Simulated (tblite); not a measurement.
# Run report: GeNH₂Cl₃, saddle-point search

The run: saddle-point search of GeNH₂Cl₃ (Ge(NH2)Cl3). Method and program: GFN2-xTB saddle search (eigenvector following) and harmonic vibrations, gas phase (tblite 0.8.0).

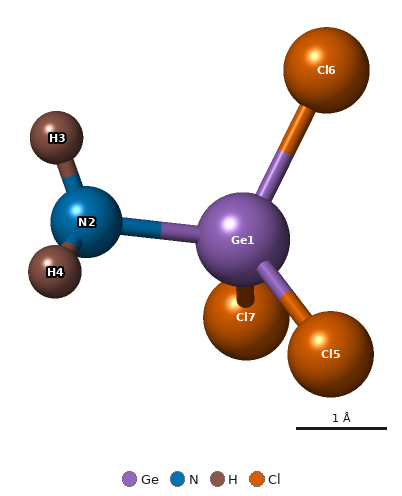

Figure 1. The starting structure (ball-and-stick view, seen at a tilt; atoms are numbered from 1 in the order of the input). Sticks mark near contacts. Bond lengths as drawn: Cl–Ge 2.11 to 2.12 Å, Ge–N 1.82 Å and H–N 1.01 Å.

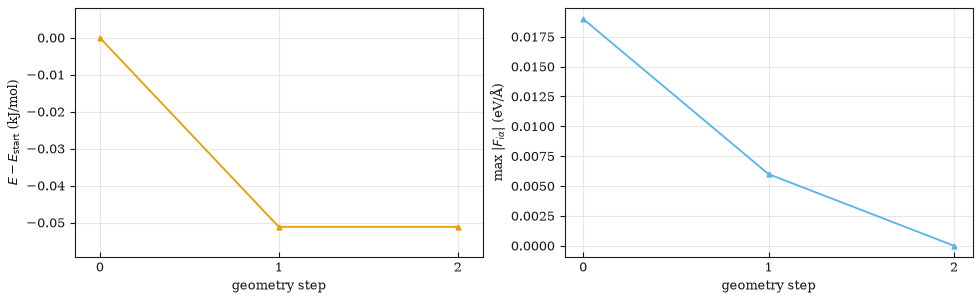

Figure 2. Progress of the saddle-point search, step by step (steps are counted from 0).

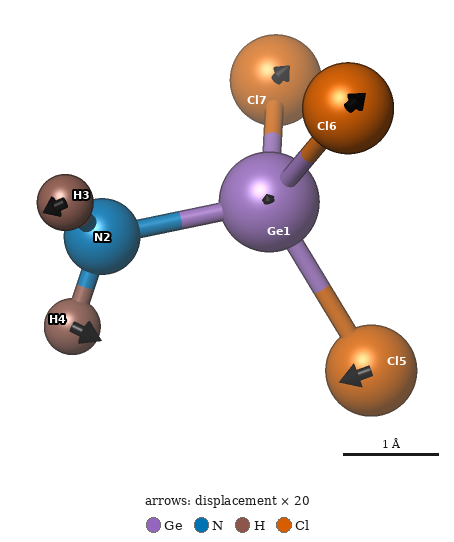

Figure 3. The starting structure with the displacements as black arrows, magnified 20 times (ball-and-stick view, seen at a tilt). The two geometries are laid on each other by the best rigid fit. After 2 geometry steps the energy has fallen by 0.05 kJ/mol. The largest force component goes from 0.019 to under 0.0001 eV/Å. The atom that moves furthest after the best rigid fit is Cl5 (0.018 Å). Largest moves by element: Cl 0.018 Å, H 0.018 Å, Ge 0.005 Å, N 0.002 Å. (Atoms are counted from 1 in the order of the input.)

The input that produced these results follows, with the program's output.

**Input**
```
{"job": {"xc": "GFN2-xTB", "basis": "xTB", "kind": "saddle"}, "charge": 0, "multiplicity": 1}
Ge    -0.019664    -0.027899    -0.620244
N     -0.145034    -0.119867     1.195464
H     -0.455816     0.717798     1.665353
H      0.631510    -0.523507     1.697689
Cl     1.895990    -0.658331    -1.279151
Cl    -0.428393     1.952002    -1.266878
Cl    -1.478594    -1.340196    -1.392234
```

The first line tells a small driver script what to run in tblite; the rest is the geometry in Å.

Launch command:
```bash
OMP_NUM_THREADS=1 python <driver script> task.json out
```

**What the program printed**
```
step      E/eV     max force
  0    -535.22269   0.0226
  1    -535.22322   0.0073
  2    -535.22322   0.0000
lowest wavenumbers (cm-1): -127.9 111.6 122.3 146.1 169.2 176.0
```

**Trajectory as extended XYZ (Å, eV, eV/Å), 3 frames, from step=0 to step=2**
```
7
Properties=species:S:1:pos:R:3:forces:R:3 step=0 energy=-535.22269
Ge   -0.0197   -0.0279   -0.6202   -0.0030  -0.0010  -0.0010
N    -0.1450   -0.1199    1.1955   -0.0170   0.0110   0.0040
H    -0.4558    0.7178    1.6654    0.0100  -0.0070   0.0190
H     0.6315   -0.5235    1.6977    0.0110   0.0010  -0.0110
Cl    1.8960   -0.6583   -1.2792    0.0140  -0.0060   0.0080
Cl   -0.4284    1.9520   -1.2669   -0.0100  -0.0030  -0.0090
Cl   -1.4786   -1.3402   -1.3922   -0.0060   0.0050  -0.0100
7
Properties=species:S:1:pos:R:3:forces:R:3 step=1 energy=-535.22322
Ge   -0.0241   -0.0256   -0.6196    0.0000   0.0000   0.0000
N    -0.1453   -0.1213    1.1973    0.0050  -0.0010   0.0040
H    -0.4541    0.7114    1.6772    0.0010  -0.0020  -0.0010
H     0.6436   -0.5197    1.6855   -0.0060   0.0030  -0.0030
Cl    1.8970   -0.6619   -1.2610   -0.0010   0.0000   0.0000
Cl   -0.4342    1.9501   -1.2791    0.0000   0.0000   0.0000
Cl   -1.4830   -1.3330   -1.4003    0.0000   0.0000   0.0000
7
Properties=species:S:1:pos:R:3:forces:R:3 step=2 energy=-535.22322
Ge   -0.0239   -0.0256   -0.6196    0.0000   0.0000   0.0000
N    -0.1450   -0.1214    1.1972    0.0000   0.0000   0.0000
H    -0.4548    0.7109    1.6772    0.0000   0.0000   0.0000
H     0.6438   -0.5191    1.6857    0.0000   0.0000   0.0000
Cl    1.8969   -0.6621   -1.2613    0.0000   0.0000   0.0000
Cl   -0.4340    1.9501   -1.2791    0.0000   0.0000   0.0000
Cl   -1.4831   -1.3329   -1.4002    0.0000   0.0000   0.0000
```

**Results in brief**

- outcome: converged
- total energy: −535.2232 eV
- point group: Cs
- hardware: 1 CPU thread, shared host
- wall time: 1.1 s
- peak memory: 0.19 GiB

Hardware used: one thread of Arm Neoverse V1. The machine was shared with other jobs.
